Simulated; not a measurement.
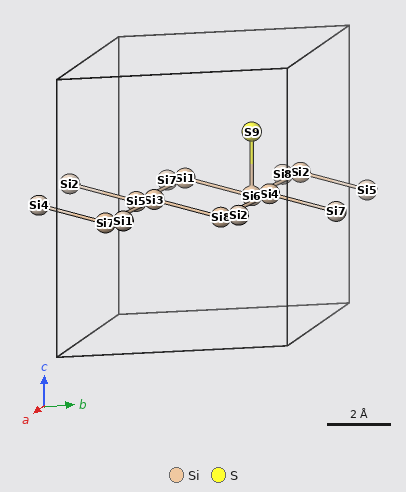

**Figure 1.** The structure as given in the input (ball-and-stick view of the cell of the calculation, with the vacuum cut short, seen slightly off an axis; neighbours outside the cell are drawn fainter; atoms are numbered from 1 in the order of the input). An atom can appear more than once, as a periodic image. Near neighbours in the periodic cell (some may lie outside the picture): Si has 3 Si at 2.27 Å; Si has 1 S at 2.10 Å and 3 Si at 2.27 Å; S has 1 Si at 2.10 Å.

## Geometry relaxation, with input and output: Si₈S (part 1 of 3)

- system: Si₈S (slab, 9 atoms in the cell)
- method: DFT PBE+D3(BJ), scalar-relativistic, plane waves, PAW, PAW set soft_1, spin-polarised

The input holds or restrains some coordinates. Forces given for the steps count only the free coordinates. Figures and captions count atoms from 1; the log counts them from 0 in places.

Input:
```yaml
crystal:
  lattice:
    - [7.6950509495, 0.0, 0.0]
    - [-3.8475254748, 6.6641096057, 0.0]
    - [0.0, 0.0, 15.9707979143]
  atoms:
    - { symbol: Si, position: [0.1666666667, 0.3333333333, 0.279935789] }
    - { symbol: Si, position: [0.1666666667, 0.8333333333, 0.279935789] }
    - { symbol: Si, position: [0.6666666667, 0.3333333333, 0.279935789] }
    - { symbol: Si, position: [0.6666666667, 0.8333333333, 0.279935789] }
    - { symbol: Si, position: [0.3333333333, 0.1666666667, 0.2504571169] }
    - { symbol: Si, position: [0.3333333333, 0.6666666667, 0.2504571169] }
    - { symbol: Si, position: [0.8333333333, 0.1666666667, 0.2504571169] }
    - { symbol: Si, position: [0.8333333333, 0.6666666667, 0.2504571169] }
    - { symbol: S, position: [0.3333333333, 0.6666666667, 0.3821265525], spin: 2.0 }
basis:
  ecutwfc: 420
kpoints:
  mp_grid: { grid: [6, 6, 1] }
hamiltonian:
  xc: pbe
  pseudopotentials: { kind: paw, paw: { folder: soft_1 } }
  dispersion: d3bj
scf:
  occupations: { method: gaussian, width: 0.1 }
output:
  forces: true
  eigenvalues: true
  populations: true
  write_density: true
  write_potential: true
  elf: true
  volumetric_format: npy
magnetization:
  spin_polarized: true
relax:
  adjacent_minimum: "off"
  f_tol: 0.025
  max_steps: 16
  constraints: [{ sites: [0, 1, 2, 3, 4, 5, 6, 7] }, { sites: [8], fix: xy }]
efield:
  axis: 3
  dipole_correction: true
  ramp_width: 0.04
```

Run as:
```bash
dft run input.yaml --threads 1 --pin off --max-ram 3072MiB --backend cpu --events-out ev --progress --plain --runs-dir out
```

Log:
```
Engine: dft, aarch64-unknown-linux-gnu
Pseudopotentials: kind: paw
Pseudopotential: Si, paw, valence charge 4, recommended cutoff 420 eV (normal), [file]
Pseudopotential: S, paw, valence charge 6, recommended cutoff 420 eV (normal), [file]
Functional definition: PBE
  parameter kappa = 0.804
  parameter beta = 0.06672455060314922
  exchange = pbe_x(kappa = kappa, mu = beta*pi^2/3)
  correlation = pbe_c(beta = beta)
Crystal: 9 atoms, lattice volume = 818.993 Å³
Basis set: ecut = 420 eV, 15995 PW (Γ), exchange–correlation on 108×108×216 points (8 copies of the dense FFT grid, shifted against one another)
Bands: 29, of which v1, the nominal top of the filled ones, is band 19 counted from 1 (18 counted from 0)
Symmetry: 6 space group operations
k-points: 7 of 36 (time reversal used)
Non-local potential: Si, projectors of the file, l = 0: 2, l = 1: 2, l = 2: 1
Non-local potential: S, projectors of the file, l = 0: 2, l = 1: 2, l = 2: 1
PAW form: soft (Blöchl's): semilocal exchange-correlation on the pseudo side does not see the compensation charge
PAW one-centre angular grid: Si, 110 points (default); XC on 64 Gauss nodes
PAW one-centre angular grid: S, 110 points (default); XC on 64 Gauss nodes
Initial density: superposition of atomic densities (neutral atoms: chi_scale 0, normalization atom)
Starting moments: Σ|m| = 2 μB on 1 of 9 sites
Initial wavefunctions: pseudopotential atomic-orbital guess
Functional: x = pbe(κ = 0.804, μ = 0.2195149727645171), c = pbe(β = 0.06672455060314922)
SCF iter   1: F=—  HF=-5985.432400 eV  |F-HF|=—  |Δ(HF+E_count)|=         —  Δρ=1.46e-2 (↑1.24e-2 ↓1.46e-2)  dr2=4.59e0  dr2_m=4.99e-1  M=0.157 μB ∫|m|=0.626 μB  β_m=0.30  ethr=3.10e-3  p=-0.000 e·Å  D=-2.49e-8 V/Å  ΔV_dip=0.00 eV  dr2_dipole=1.60e-3  V_vac-E_F(+/−)=6.11/6.11 eV  ⟨swp⟩=16.0  Hψ=3545  notcnv=0
efield: sawtooth ramp at fractional position 0.7963 (placed from the atoms, in the widest stretch of the axis that holds none; the zero of the levels goes with the place), width 0.0400; the density the first Hamiltonian is built on has a dipole p = -0.000 e·Å; the dipole correction subtracts the counter field D = -2.49e-8 V/Å, which shifts the + side's vacuum level by +0.00 eV against the − side's; the planar-averaged density in the ramp window peaks in size at 4.5e-8 e/Å³
preconditioner: auto → LDOS  [metal: Δε(μ)=0.082 eV  Ē_g=7.315 eV  σ=0.100 eV  W_gap=0.44  n_scr=56 (ndim 8)  ℏωp=7.8 eV  f_vac=0.622  D(μ)=2.09/eV (n_scr^D=2)]
spin=Collinear: LDOS preconditioning applied to the charge; magnetization (m = ρ↑ − ρ↓) channel mixes plain (no charge-response kernel on spin).
SCF iter   2: F=—  HF=-5984.806692 eV  |F-HF|=—  |Δ(HF+E_count)|=   6.26e-1  Δρ=1.02e-2 (↑8.44e-3 ↓1.02e-2)  dr2=1.78e0  dr2_m=2.86e-1  M=0.094 μB ∫|m|=0.513 μB  β_m=0.30  ethr=3.10e-3  p=-0.003 e·Å  D=-6.36e-4 V/Å  ΔV_dip=0.01 eV  dr2_dipole=5.51e-3  V_vac-E_F(+/−)=5.65/5.64 eV  ⟨swp⟩=2.6  Hψ=774  notcnv=0  defer=44  κ⁻¹=1.0e0(r=1)
SCF iter   3: F=—  HF=-5984.502399 eV  |F-HF|=—  |Δ(HF+E_count)|=   3.04e-1  Δρ=5.03e-3 (↑4.83e-3 ↓5.03e-3)  dr2=9.47e-2  dr2_m=1.62e-1  M=0.076 μB ∫|m|=0.426 μB  β_m=0.30  ethr=3.10e-3  p=-0.053 e·Å  D=-1.18e-2 V/Å  ΔV_dip=0.19 eV  dr2_dipole=1.79e-3  V_vac-E_F(+/−)=5.07/4.88 eV  ⟨swp⟩=3.1  Hψ=832  notcnv=0  defer=43  κ⁻¹=1.4e-2(r=2)
SCF iter   4: F=—  HF=-5984.581937 eV  |F-HF|=—  |Δ(HF+E_count)|=   7.95e-2  Δρ=3.75e-3 (↑3.48e-3 ↓3.75e-3)  dr2=1.85e-2  dr2_m=9.42e-2  M=0.066 μB ∫|m|=0.349 μB  β_m=0.30  ethr=2.49e-4  p=-0.084 e·Å  D=-1.86e-2 V/Å  ΔV_dip=0.30 eV  dr2_dipole=3.20e-4  V_vac-E_F(+/−)=5.16/4.86 eV  ⟨swp⟩=3.4  Hψ=856  notcnv=0  defer=36  κ⁻¹=4.2e-3(r=3)
SCF iter   5: F=—  HF=-5984.632298 eV  |F-HF|=—  |Δ(HF+E_count)|=   5.04e-2  Δρ=2.76e-3 (↑2.68e-3 ↓2.76e-3)  dr2=2.61e-3  dr2_m=5.50e-2  M=0.058 μB ∫|m|=0.293 μB  β_m=0.30  ethr=4.88e-5  p=-0.097 e·Å  D=-2.15e-2 V/Å  ΔV_dip=0.34 eV  dr2_dipole=3.58e-5  V_vac-E_F(+/−)=5.14/4.80 eV  ⟨swp⟩=2.6  Hψ=614  notcnv=0  defer=36  κ⁻¹=5.5e-4(r=4)
SCF iter   6: F=—  HF=-5984.661963 eV  |F-HF|=—  |Δ(HF+E_count)|=   2.97e-2  Δρ=2.10e-3 (↑2.07e-3 ↓2.10e-3)  dr2=2.73e-4  dr2_m=3.26e-2  M=0.050 μB ∫|m|=0.247 μB  β_m=0.30  ethr=6.87e-6  p=-0.101 e·Å  D=-2.23e-2 V/Å  ΔV_dip=0.36 eV  dr2_dipole=2.74e-6  V_vac-E_F(+/−)=5.15/4.79 eV  ⟨swp⟩=2.0  Hψ=650  notcnv=0  defer=36  κ⁻¹=2.8e-5(r=5)
SCF iter   7: F=—  HF=-5984.679116 eV  |F-HF|=—  |Δ(HF+E_count)|=   1.72e-2  Δρ=1.62e-3 (↑1.60e-3 ↓1.62e-3)  dr2=6.56e-5  dr2_m=1.95e-2  M=0.043 μB ∫|m|=0.209 μB  β_m=0.35  ethr=7.19e-7  p=-0.103 e·Å  D=-2.27e-2 V/Å  ΔV_dip=0.36 eV  dr2_dipole=1.02e-6  V_vac-E_F(+/−)=5.16/4.79 eV  ⟨swp⟩=3.3  Hψ=820  notcnv=0  defer=36
Mixer restart at iter 7: flushing history
spin-set hold released at iteration 7 (site moments contracting): the magnetisation degrees of freedom join the quasi-Newton model from the next iteration; the mixer history was flushed
SCF iter   8: F=—  HF=-5984.690824 eV  |F-HF|=—  |Δ(HF+E_count)|=   1.17e-2  Δρ=1.21e-3 (↑1.18e-3 ↓1.21e-3)  dr2=6.05e-5  dr2_m=1.07e-2  M=0.035 μB ∫|m|=0.171 μB  β_m=0.65  ethr=1.73e-7  p=-0.103 e·Å  D=-2.27e-2 V/Å  ΔV_dip=0.36 eV  dr2_dipole=3.07e-6  V_vac-E_F(+/−)=5.16/4.80 eV  ⟨swp⟩=3.1  Hψ=915  notcnv=0  defer=36
density mixer auto → msr1: a metal under ldos (density of states about μ 0.47 of a free-electron gas's, 56 screened modes)
SCF iter   9: F=—  HF=-5984.705513 eV  |F-HF|=—  |Δ(HF+E_count)|=   1.47e-2  Δρ=1.11e-4 (↑1.11e-4 ↓8.86e-5)  dr2=5.31e-5  dr2_m=7.20e-5  M=0.006 μB ∫|m|=0.045 μB  β_m=0.81  ethr=1.59e-7  p=-0.105 e·Å  D=-2.33e-2 V/Å  ΔV_dip=0.37 eV  dr2_dipole=6.01e-6  V_vac-E_F(+/−)=5.17/4.80 eV  ⟨swp⟩=4.2  Hψ=1168  notcnv=0  defer=36
SCF iter  10: F=—  HF=-5984.705723 eV  |F-HF|=—  |Δ(HF+E_count)|=   2.10e-4  Δρ=5.65e-5 (↑4.33e-5 ↓5.65e-5)  dr2=4.43e-5  dr2_m=1.67e-5  M=0.004 μB ∫|m|=0.027 μB  β_m=0.84  ethr=1.40e-7  p=-0.103 e·Å  D=-2.28e-2 V/Å  ΔV_dip=0.36 eV  dr2_dipole=4.87e-6  V_vac-E_F(+/−)=5.17/4.80 eV  ⟨swp⟩=3.1  Hψ=866  notcnv=0  defer=36
SCF iter  11: F=—  HF=-5984.705781 eV  |F-HF|=—  |Δ(HF+E_count)|=   5.76e-5  Δρ=2.53e-5 (↑2.52e-5 ↓2.53e-5)  dr2=2.87e-5  dr2_m=3.56e-6  M=0.003 μB ∫|m|=0.015 μB  β_m=0.73  ethr=1.17e-7  p=-0.105 e·Å  D=-2.32e-2 V/Å  ΔV_dip=0.37 eV  dr2_dipole=1.56e-6  V_vac-E_F(+/−)=5.17/4.80 eV  ⟨swp⟩=2.6  Hψ=717  notcnv=0  defer=36
SCF iter  12: F=—  HF=-5984.705787 eV  |F-HF|=—  |Δ(HF+E_count)|=   6.12e-6  Δρ=1.52e-5 (↑1.52e-5 ↓1.31e-5)  dr2=1.12e-6  dr2_m=1.44e-6  M=0.002 μB ∫|m|=0.010 μB  β_m=0.79  ethr=4.11e-8  p=-0.104 e·Å  D=-2.31e-2 V/Å  ΔV_dip=0.37 eV  dr2_dipole=1.30e-9  V_vac-E_F(+/−)=5.17/4.80 eV  ⟨swp⟩=24.6  Hψ=4837  notcnv=0
SCF iter  13: F=—  HF=-5984.705793 eV  |F-HF|=—  |Δ(HF+E_count)|=   6.43e-6  Δρ=7.75e-6 (↑7.75e-6 ↓7.58e-6)  dr2=5.92e-7  dr2_m=4.14e-7  M=0.001 μB ∫|m|=0.005 μB  β_m=0.84  ethr=2.95e-9  p=-0.104 e·Å  D=-2.30e-2 V/Å  ΔV_dip=0.37 eV  dr2_dipole=2.49e-8  V_vac-E_F(+/−)=5.17/4.80 eV  ⟨swp⟩=15.0  Hψ=3836  notcnv=0
SCF iter  14: F=—  HF=-5984.705795 eV  |F-HF|=—  |Δ(HF+E_count)|=   2.10e-6  Δρ=4.92e-6 (↑3.19e-6 ↓4.92e-6)  dr2=4.85e-7  dr2_m=1.06e-7  M=0.000 μB ∫|m|=0.003 μB  β_m=0.78  ethr=1.56e-9  p=-0.104 e·Å  D=-2.31e-2 V/Å  ΔV_dip=0.37 eV  dr2_dipole=2.64e-8  V_vac-E_F(+/−)=5.17/4.80 eV  ⟨swp⟩=14.4  Hψ=3686  notcnv=0
SCF iter  15: F=—  HF=-5984.705796 eV  |F-HF|=—  |Δ(HF+E_count)|=   5.16e-7  Δρ=2.04e-6 (↑2.04e-6 ↓1.41e-6)  dr2=3.54e-8  dr2_m=2.05e-8  M=0.000 μB ∫|m|=0.001 μB  β_m=0.77  ethr=1.28e-9  p=-0.104 e·Å  D=-2.31e-2 V/Å  ΔV_dip=0.37 eV  dr2_dipole=8.59e-10  V_vac-E_F(+/−)=5.17/4.80 eV  ⟨swp⟩=12.9  Hψ=3230  notcnv=0
SCF iter  16: F=-5984.705796 eV  HF=-5984.705796 eV  |F-HF|=2.43e-9  |Δ(HF+E_count)|=   1.15e-7  Δρ=6.14e-7 (↑5.16e-7 ↓6.14e-7)  dr2=3.74e-9  dr2_m=2.24e-9  M=0.000 μB ∫|m|=0.000 μB  ethr=9.31e-11  p=-0.104 e·Å  D=-2.31e-2 V/Å  ΔV_dip=0.37 eV  dr2_dipole=4.36e-10  V_vac-E_F(+/−)=5.17/4.80 eV  ⟨swp⟩=13.0  Hψ=3164  notcnv=0
WARN: the starting moments were not kept: the SCF closed with an absolute magnetisation of 2.6e-4 μB, where they sum to 2 μB in size (1 site). That is at most 0.1 of that sum. Measured as dr2_m measures the in/out step, that magnetisation stands 2.3e-9 eV from none, at or under the dr2_threshold of 1.6e-5 eV: it is no larger than a step whose dr2_m would equal this threshold. The system may hold no moment; this SCF shows only that its start led to no more than that. To try another start: raise the starting moments (crystal.atoms[].spin, magnetization.per_species, magnetization.initial_magnetization, or on a non-collinear deck that types none of these the spinor_matrix: blocks that start its atoms; where the total moment is fixed, keep their sum and leave initial_magnetization as it is; typed ones take the place of any that the run laid by itself, positive ones on a crystal's lanthanoids without a Hubbard term where scf.initial_density.shell_occupations: [] is typed) or, if the notice of its spin-set hold's release reads "site moments contracting" or "site moments show no strong build", lengthen the hold (scf.mixing.spin_hold: { on: { confirm: 4 } }). Each may lead to a state that holds a moment. A second SCF, from the converged charge density, with the starting moments and any scf.initial_density.shell_occupations laid on it anew, would have followed, and was not run: the deck does not ask for one (magnetization.retry_lost_moments is false, the default). To let it run, set magnetization.retry_lost_moments: true and run the deck again, where that key's refused combinations let it; where memory then withholds it, that run's warning says so.
SCF 1 converged in 16 iterations: F = -5984.705796 eV  dr2 = 3.74e-9
  greatest PAW one-centre occupation: 0.871 electrons in one spin orbital (limit 2), on the S atom at site 8 (counted from 0), in its partial waves of l = 0
relax step   1: F+E_penalty+E_count = -5984.70579600 eV  Δ(F+E_penalty+E_count) = +0.000e0 eV  max|allowed force component| = 2.269e0 eV/Å  Δτ_max = 0.0000 Å  (16 SCF iters, dr2 threshold 1.56e-5 eV, accepted)
Initial density: handed on by an earlier stage of this run
Starting moments: Σ|m| = 2 μB on 1 of 9 sites; this step starts from the density that it was given
Initial wavefunctions: those handed on with the density
iter 1 solved again at ethr=1.15e-4 eV; its pass at ethr=3.10e-3 eV (dr2=4.35e-2 eV) is discarded
```

A run of the PBE+D3(BJ) relaxation behind this (9 atoms in its input) took 4.1 min on one thread of Arm Neoverse V1, with a peak memory of 0.92 GiB. The host was shared, so the time is rough. The program was a development build.
